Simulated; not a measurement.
# Molecular dynamics, with input and output: CH6B (part 1 of 3)

CH6B, multiplicity 2, computed with UKS LDA/def2-SVP.

It belongs to a series of runs on one base structure; here: dynamics from the highest image of the converged band. Figures and captions count atoms from 1; the log counts them from 0 in places.

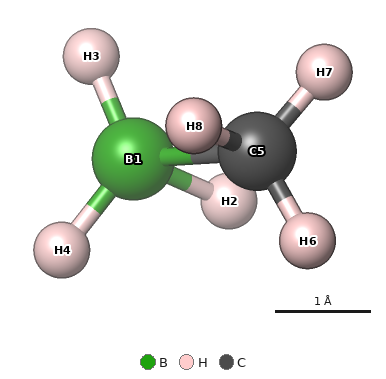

The input geometry (ball-and-stick view, seen at a tilt; atoms are numbered from 1 in the order of the input). Bond lengths as drawn: B–C 1.65 Å, B–H 1.22 to 1.30 Å and C–H 1.11 to 1.13 Å.

Input file:
```yaml
crystal:
  periodic: [false, false, false]
  atoms:
    - { symbol: B, position_ang: [-0.021792, 0.058779, 0.740032] }
    - { symbol: H, position_ang: [0.210782, -1.180419, 1.057923] }
    - { symbol: H, position_ang: [0.907654, 0.645707, 0.214215] }
    - { symbol: H, position_ang: [-1.107044, 0.026677, 0.176809] }
    - { symbol: C, position_ang: [0.023794, 0.020814, 2.384671] }
    - { symbol: H, position_ang: [-0.714284, -0.614666, 2.910474] }
    - { symbol: H, position_ang: [1.026909, -0.048716, 2.845965] }
    - { symbol: H, position_ang: [-0.325919, 1.091725, 2.431412] }
magnetization:
  spin_polarized: true
  initial_magnetization: 1
basis:
  gaussian: { orbitals: def2-SVP }
hamiltonian:
  xc: lda
md:
  timestep: 0.5
  n_steps: 200
  ensemble: nve
  temperature: 300.0
  initial_velocities: maxwell_boltzmann
  seed: 2997
```

Launched with:
```bash
dft run input.yaml --threads 1 --pin off --max-ram 2048MiB --backend cpu --events-out ev --progress --plain --runs-dir out
```

What the program printed:
```
Engine: dft, aarch64-unknown-linux-gnu
Functional definition: SPW92
  exchange = slater_x
  correlation = pw_c
660 factors; their error is unknown
mean field evaluation 1: about -1780.8756 eV, gradient 3.4e1 eV
mean field evaluation 2: about -1771.5373 eV, gradient 5.1e1 eV
mean field evaluation 4: about -1787.4668 eV, gradient 2.9e0 eV
mean field evaluation 8: about -1787.5032 eV, gradient 2.7e-2 eV
mean field -1787.50325214 eV, -65.6895329031 hartree, gradient 2.5e-5 eV, S^2 0.751313; 0 other end points of the search recorded, 0 dependent functions left out
the calculation of the forces begins
reference -1787.50328121 eV, -65.6895339711 hartree; 9, 8 occupied and 49, 50 virtual orbitals, 660 factors
md step     0: t =     0.00 fs  T =   300.0 K  F+E_penalty+E_count = -1787.50325214 eV  E_kin = 0.232668 eV  conserved = -1787.27058415 eV  (25 SCF iters)
these checks for a lower state are left out or cut short: starts, cluster_reference, orbital_swaps, neighbouring_geometries, increment
660 factors; their error is unknown
mean field evaluation 16: about -1787.5113 eV, gradient 6.1e-1 eV
mean field -1787.49462379 eV, -65.6892158170 hartree, gradient 2.4e-5 eV, S^2 0.751292; 0 other end points of the search recorded, 0 dependent functions left out
the calculation of the forces begins
reference -1787.49465285 eV, -65.6892168850 hartree; 9, 8 occupied and 49, 50 virtual orbitals, 660 factors
md step     1: t =     0.50 fs  T =   288.9 K  F+E_penalty+E_count = -1787.49462379 eV  E_kin = 0.224064 eV  conserved = -1787.27056026 eV  (28 SCF iters)
[... from here on the SCF iterations and repeated set-up lines of each step are left out, up to the last step ...]
md step     2: t =     1.00 fs  T =   257.8 K  F+E_penalty+E_count = -1787.47013667 eV  E_kin = 0.199927 eV  conserved = -1787.27020972 eV  (28 SCF iters)
md step     3: t =     1.50 fs  T =   214.2 K  F+E_penalty+E_count = -1787.43575442 eV  E_kin = 0.166144 eV  conserved = -1787.26961017 eV  (28 SCF iters)
md step     4: t =     2.00 fs  T =   170.3 K  F+E_penalty+E_count = -1787.40109528 eV  E_kin = 0.132103 eV  conserved = -1787.26899201 eV  (28 SCF iters)
md step     5: t =     2.50 fs  T =   138.3 K  F+E_penalty+E_count = -1787.37586041 eV  E_kin = 0.107226 eV  conserved = -1787.26863427 eV  (28 SCF iters)
md step     6: t =     3.00 fs  T =   125.0 K  F+E_penalty+E_count = -1787.36564261 eV  E_kin = 0.096956 eV  conserved = -1787.26868630 eV  (28 SCF iters)
md step     7: t =     3.50 fs  T =   129.8 K  F+E_penalty+E_count = -1787.36970191 eV  E_kin = 0.100633 eV  conserved = -1787.26906908 eV  (28 SCF iters)
md step     8: t =     4.00 fs  T =   145.1 K  F+E_penalty+E_count = -1787.38211254 eV  E_kin = 0.112561 eV  conserved = -1787.26955195 eV  (28 SCF iters)
md step     9: t =     4.50 fs  T =   161.5 K  F+E_penalty+E_count = -1787.39520692 eV  E_kin = 0.125289 eV  conserved = -1787.26991760 eV  (28 SCF iters)
md step    10: t =     5.00 fs  T =   171.3 K  F+E_penalty+E_count = -1787.40293390 eV  E_kin = 0.132868 eV  conserved = -1787.27006576 eV  (28 SCF iters)
md step    11: t =     5.50 fs  T =   170.9 K  F+E_penalty+E_count = -1787.40253721 eV  E_kin = 0.132528 eV  conserved = -1787.27000925 eV  (28 SCF iters)
md step    12: t =     6.00 fs  T =   160.8 K  F+E_penalty+E_count = -1787.39449942 eV  E_kin = 0.124682 eV  conserved = -1787.26981778 eV  (28 SCF iters)
md step    13: t =     6.50 fs  T =   144.4 K  F+E_penalty+E_count = -1787.38152973 eV  E_kin = 0.111959 eV  conserved = -1787.26957045 eV  (28 SCF iters)
md step    14: t =     7.00 fs  T =   126.4 K  F+E_penalty+E_count = -1787.36732674 eV  E_kin = 0.097993 eV  conserved = -1787.26933411 eV  (29 SCF iters)
md step    15: t =     7.50 fs  T =   111.3 K  F+E_penalty+E_count = -1787.35548675 eV  E_kin = 0.086327 eV  conserved = -1787.26915950 eV  (29 SCF iters)
md step    16: t =     8.00 fs  T =   102.6 K  F+E_penalty+E_count = -1787.34866350 eV  E_kin = 0.079582 eV  conserved = -1787.26908104 eV  (29 SCF iters)
md step    17: t =     8.50 fs  T =   101.7 K  F+E_penalty+E_count = -1787.34800031 eV  E_kin = 0.078884 eV  conserved = -1787.26911621 eV  (38 SCF iters)
md step    18: t =     9.00 fs  T =   107.8 K  F+E_penalty+E_count = -1787.35285621 eV  E_kin = 0.083593 eV  conserved = -1787.26926285 eV  (30 SCF iters)
md step    19: t =     9.50 fs  T =   117.8 K  F+E_penalty+E_count = -1787.36087080 eV  E_kin = 0.091377 eV  conserved = -1787.26949416 eV  (30 SCF iters)
md step    20: t =    10.00 fs  T =   127.2 K  F+E_penalty+E_count = -1787.36843529 eV  E_kin = 0.098682 eV  conserved = -1787.26975368 eV  (29 SCF iters)
md step    21: t =    10.50 fs  T =   131.1 K  F+E_penalty+E_count = -1787.37163052 eV  E_kin = 0.101676 eV  conserved = -1787.26995462 eV  (29 SCF iters)
md step    22: t =    11.00 fs  T =   125.9 K  F+E_penalty+E_count = -1787.36760653 eV  E_kin = 0.097611 eV  conserved = -1787.26999535 eV  (28 SCF iters)
md step    23: t =    11.50 fs  T =   111.3 K  F+E_penalty+E_count = -1787.35611985 eV  E_kin = 0.086316 eV  conserved = -1787.26980347 eV  (28 SCF iters)
md step    24: t =    12.00 fs  T =    91.7 K  F+E_penalty+E_count = -1787.34053281 eV  E_kin = 0.071131 eV  conserved = -1787.26940175 eV  (28 SCF iters)
md step    25: t =    12.50 fs  T =    75.3 K  F+E_penalty+E_count = -1787.32731728 eV  E_kin = 0.058370 eV  conserved = -1787.26894752 eV  (28 SCF iters)
md step    26: t =    13.00 fs  T =    70.8 K  F+E_penalty+E_count = -1787.32356815 eV  E_kin = 0.054889 eV  conserved = -1787.26867931 eV  (29 SCF iters)
md step    27: t =    13.50 fs  T =    83.3 K  F+E_penalty+E_count = -1787.33340715 eV  E_kin = 0.064640 eV  conserved = -1787.26876692 eV  (23 SCF iters)
md step    28: t =    14.00 fs  T =   111.3 K  F+E_penalty+E_count = -1787.35547438 eV  E_kin = 0.086292 eV  conserved = -1787.26918214 eV  (29 SCF iters)
md step    29: t =    14.50 fs  T =   146.5 K  F+E_penalty+E_count = -1787.38334873 eV  E_kin = 0.113630 eV  conserved = -1787.26971847 eV  (28 SCF iters)
md step    30: t =    15.00 fs  T =   178.6 K  F+E_penalty+E_count = -1787.40861793 eV  E_kin = 0.138478 eV  conserved = -1787.27013981 eV  (29 SCF iters)
md step    31: t =    15.50 fs  T =   198.8 K  F+E_penalty+E_count = -1787.42447160 eV  E_kin = 0.154157 eV  conserved = -1787.27031504 eV  (29 SCF iters)
md step    32: t =    16.00 fs  T =   203.2 K  F+E_penalty+E_count = -1787.42781781 eV  E_kin = 0.157572 eV  conserved = -1787.27024535 eV  (29 SCF iters)
md step    33: t =    16.50 fs  T =   192.6 K  F+E_penalty+E_count = -1787.41941930 eV  E_kin = 0.149409 eV  conserved = -1787.27001031 eV  (29 SCF iters)
md step    34: t =    17.00 fs  T =   171.6 K  F+E_penalty+E_count = -1787.40276727 eV  E_kin = 0.133064 eV  conserved = -1787.26970304 eV  (29 SCF iters)
md step    35: t =    17.50 fs  T =   146.0 K  F+E_penalty+E_count = -1787.38264801 eV  E_kin = 0.113253 eV  conserved = -1787.26939549 eV  (29 SCF iters)
md step    36: t =    18.00 fs  T =   122.3 K  F+E_penalty+E_count = -1787.36396558 eV  E_kin = 0.094831 eV  conserved = -1787.26913409 eV  (29 SCF iters)
md step    37: t =    18.50 fs  T =   105.7 K  F+E_penalty+E_count = -1787.35093475 eV  E_kin = 0.081985 eV  conserved = -1787.26895024 eV  (29 SCF iters)
md step    38: t =    19.00 fs  T =   100.1 K  F+E_penalty+E_count = -1787.34652010 eV  E_kin = 0.077649 eV  conserved = -1787.26887105 eV  (29 SCF iters)
md step    39: t =    19.50 fs  T =   107.1 K  F+E_penalty+E_count = -1787.35198346 eV  E_kin = 0.083063 eV  conserved = -1787.26892004 eV  (29 SCF iters)
md step    40: t =    20.00 fs  T =   125.6 K  F+E_penalty+E_count = -1787.36653465 eV  E_kin = 0.097428 eV  conserved = -1787.26910631 eV  (29 SCF iters)
md step    41: t =    20.50 fs  T =   151.9 K  F+E_penalty+E_count = -1787.38724356 eV  E_kin = 0.117836 eV  conserved = -1787.26940711 eV  (28 SCF iters)
md step    42: t =    21.00 fs  T =   180.1 K  F+E_penalty+E_count = -1787.40946070 eV  E_kin = 0.139706 eV  conserved = -1787.26975454 eV  (28 SCF iters)
md step    43: t =    21.50 fs  T =   203.6 K  F+E_penalty+E_count = -1787.42792067 eV  E_kin = 0.157882 eV  conserved = -1787.27003916 eV  (28 SCF iters)
md step    44: t =    22.00 fs  T =   217.0 K  F+E_penalty+E_count = -1787.43843736 eV  E_kin = 0.168296 eV  conserved = -1787.27014174 eV  (27 SCF iters)
md step    45: t =    22.50 fs  T =   218.8 K  F+E_penalty+E_count = -1787.43967851 eV  E_kin = 0.169685 eV  conserved = -1787.26999350 eV  (28 SCF iters)
md step    46: t =    23.00 fs  T =   212.1 K  F+E_penalty+E_count = -1787.43410385 eV  E_kin = 0.164462 eV  conserved = -1787.26964150 eV  (28 SCF iters)
md step    47: t =    23.50 fs  T =   203.6 K  F+E_penalty+E_count = -1787.42714234 eV  E_kin = 0.157880 eV  conserved = -1787.26926199 eV  (28 SCF iters)
md step    48: t =    24.00 fs  T =   200.4 K  F+E_penalty+E_count = -1787.42449437 eV  E_kin = 0.155419 eV  conserved = -1787.26907488 eV  (28 SCF iters)
md step    49: t =    24.50 fs  T =   205.9 K  F+E_penalty+E_count = -1787.42887000 eV  E_kin = 0.159675 eV  conserved = -1787.26919507 eV  (28 SCF iters)
md step    50: t =    25.00 fs  T =   217.6 K  F+E_penalty+E_count = -1787.43831082 eV  E_kin = 0.168764 eV  conserved = -1787.26954691 eV  (29 SCF iters)
md step    51: t =    25.50 fs  T =   228.7 K  F+E_penalty+E_count = -1787.44731102 eV  E_kin = 0.177386 eV  conserved = -1787.26992457 eV  (30 SCF iters)
md step    52: t =    26.00 fs  T =   231.8 K  F+E_penalty+E_count = -1787.44988003 eV  E_kin = 0.179743 eV  conserved = -1787.27013680 eV  (30 SCF iters)
md step    53: t =    26.50 fs  T =   222.2 K  F+E_penalty+E_count = -1787.44246499 eV  E_kin = 0.172359 eV  conserved = -1787.27010629 eV  (30 SCF iters)
md step    54: t =    27.00 fs  T =   200.3 K  F+E_penalty+E_count = -1787.42522670 eV  E_kin = 0.155355 eV  conserved = -1787.26987212 eV  (30 SCF iters)
md step    55: t =    27.50 fs  T =   170.2 K  F+E_penalty+E_count = -1787.40154736 eV  E_kin = 0.132013 eV  conserved = -1787.26953443 eV  (30 SCF iters)
md step    56: t =    28.00 fs  T =   138.4 K  F+E_penalty+E_count = -1787.37654012 eV  E_kin = 0.107342 eV  conserved = -1787.26919851 eV  (31 SCF iters)
md step    57: t =    28.50 fs  T =   111.5 K  F+E_penalty+E_count = -1787.35540647 eV  E_kin = 0.086463 eV  conserved = -1787.26894356 eV  (30 SCF iters)
md step    58: t =    29.00 fs  T =    94.6 K  F+E_penalty+E_count = -1787.34215437 eV  E_kin = 0.073341 eV  conserved = -1787.26881361 eV  (25 SCF iters)
md step    59: t =    29.50 fs  T =    90.3 K  F+E_penalty+E_count = -1787.33885226 eV  E_kin = 0.070031 eV  conserved = -1787.26882164 eV  (25 SCF iters)
md step    60: t =    30.00 fs  T =    98.5 K  F+E_penalty+E_count = -1787.34538555 eV  E_kin = 0.076428 eV  conserved = -1787.26895761 eV  (25 SCF iters)
md step    61: t =    30.50 fs  T =   116.6 K  F+E_penalty+E_count = -1787.35960273 eV  E_kin = 0.090407 eV  conserved = -1787.26919589 eV  (30 SCF iters)
md step    62: t =    31.00 fs  T =   139.6 K  F+E_penalty+E_count = -1787.37774214 eV  E_kin = 0.108245 eV  conserved = -1787.26949744 eV  (30 SCF iters)
md step    63: t =    31.50 fs  T =   161.5 K  F+E_penalty+E_count = -1787.39509804 eV  E_kin = 0.125291 eV  conserved = -1787.26980665 eV  (28 SCF iters)
md step    64: t =    32.00 fs  T =   176.5 K  F+E_penalty+E_count = -1787.40695481 eV  E_kin = 0.136907 eV  conserved = -1787.27004782 eV  (29 SCF iters)
md step    65: t =    32.50 fs  T =   180.1 K  F+E_penalty+E_count = -1787.40980807 eV  E_kin = 0.139675 eV  conserved = -1787.27013338 eV  (29 SCF iters)
md step    66: t =    33.00 fs  T =   171.1 K  F+E_penalty+E_count = -1787.40270263 eV  E_kin = 0.132705 eV  conserved = -1787.26999725 eV  (29 SCF iters)
md step    67: t =    33.50 fs  T =   152.8 K  F+E_penalty+E_count = -1787.38815425 eV  E_kin = 0.118504 eV  conserved = -1787.26965059 eV  (29 SCF iters)
md step    68: t =    34.00 fs  T =   132.3 K  F+E_penalty+E_count = -1787.37184198 eV  E_kin = 0.102621 eV  conserved = -1787.26922129 eV  (29 SCF iters)
md step    69: t =    34.50 fs  T =   118.2 K  F+E_penalty+E_count = -1787.36056342 eV  E_kin = 0.091646 eV  conserved = -1787.26891762 eV  (29 SCF iters)
md step    70: t =    35.00 fs  T =   116.3 K  F+E_penalty+E_count = -1787.35907751 eV  E_kin = 0.090175 eV  conserved = -1787.26890279 eV  (29 SCF iters)
md step    71: t =    35.50 fs  T =   127.0 K  F+E_penalty+E_count = -1787.36768668 eV  E_kin = 0.098514 eV  conserved = -1787.26917242 eV  (29 SCF iters)
md step    72: t =    36.00 fs  T =   145.4 K  F+E_penalty+E_count = -1787.38230465 eV  E_kin = 0.112749 eV  conserved = -1787.26955529 eV  (29 SCF iters)
md step    73: t =    36.50 fs  T =   163.9 K  F+E_penalty+E_count = -1787.39699115 eV  E_kin = 0.127151 eV  conserved = -1787.26984040 eV  (29 SCF iters)
md step    74: t =    37.00 fs  T =   176.9 K  F+E_penalty+E_count = -1787.40713590 eV  E_kin = 0.137227 eV  conserved = -1787.26990884 eV  (29 SCF iters)
md step    75: t =    37.50 fs  T =   182.5 K  F+E_penalty+E_count = -1787.41134673 eV  E_kin = 0.141574 eV  conserved = -1787.26977283 eV  (29 SCF iters)
md step    76: t =    38.00 fs  T =   182.9 K  F+E_penalty+E_count = -1787.41139274 eV  E_kin = 0.141864 eV  conserved = -1787.26952828 eV  (29 SCF iters)
md step    77: t =    38.50 fs  T =   182.5 K  F+E_penalty+E_count = -1787.41082766 eV  E_kin = 0.141542 eV  conserved = -1787.26928542 eV  (29 SCF iters)
md step    78: t =    39.00 fs  T =   185.9 K  F+E_penalty+E_count = -1787.41331505 eV  E_kin = 0.144193 eV  conserved = -1787.26912201 eV  (29 SCF iters)
md step    79: t =    39.50 fs  T =   196.4 K  F+E_penalty+E_count = -1787.42138605 eV  E_kin = 0.152316 eV  conserved = -1787.26906978 eV  (29 SCF iters)
md step    80: t =    40.00 fs  T =   215.0 K  F+E_penalty+E_count = -1787.43588053 eV  E_kin = 0.166757 eV  conserved = -1787.26912350 eV  (29 SCF iters)
md step    81: t =    40.50 fs  T =   240.7 K  F+E_penalty+E_count = -1787.45597085 eV  E_kin = 0.186713 eV  conserved = -1787.26925821 eV  (29 SCF iters)
md step    82: t =    41.00 fs  T =   270.9 K  F+E_penalty+E_count = -1787.47951904 eV  E_kin = 0.210074 eV  conserved = -1787.26944490 eV  (29 SCF iters)
md step    83: t =    41.50 fs  T =   301.6 K  F+E_penalty+E_count = -1787.50353793 eV  E_kin = 0.233881 eV  conserved = -1787.26965663 eV  (28 SCF iters)
md step    84: t =    42.00 fs  T =   328.5 K  F+E_penalty+E_count = -1787.52465480 eV  E_kin = 0.254790 eV  conserved = -1787.26986497 eV  (29 SCF iters)
md step    85: t =    42.50 fs  T =   347.6 K  F+E_penalty+E_count = -1787.53962075 eV  E_kin = 0.269591 eV  conserved = -1787.27003002 eV  (29 SCF iters)
md step    86: t =    43.00 fs  T =   355.7 K  F+E_penalty+E_count = -1787.54598560 eV  E_kin = 0.275889 eV  conserved = -1787.27009628 eV  (29 SCF iters)
md step    87: t =    43.50 fs  T =   352.0 K  F+E_penalty+E_count = -1787.54297387 eV  E_kin = 0.272968 eV  conserved = -1787.27000542 eV  (29 SCF iters)
md step    88: t =    44.00 fs  T =   338.6 K  F+E_penalty+E_count = -1787.53233622 eV  E_kin = 0.262603 eV  conserved = -1787.26973314 eV  (29 SCF iters)
md step    89: t =    44.50 fs  T =   321.4 K  F+E_penalty+E_count = -1787.51861509 eV  E_kin = 0.249280 eV  conserved = -1787.26933525 eV  (29 SCF iters)
md step    90: t =    45.00 fs  T =   308.4 K  F+E_penalty+E_count = -1787.50817838 eV  E_kin = 0.239219 eV  conserved = -1787.26895966 eV  (29 SCF iters)
```

Time and hardware: the LDA/def2-SVP dynamics run behind this (8 atoms in its input) took 2.9 min of wall time on one thread of Arm Neoverse V1, with a peak memory of 0.095 GiB. The host was shared with other jobs. The program was a development build.
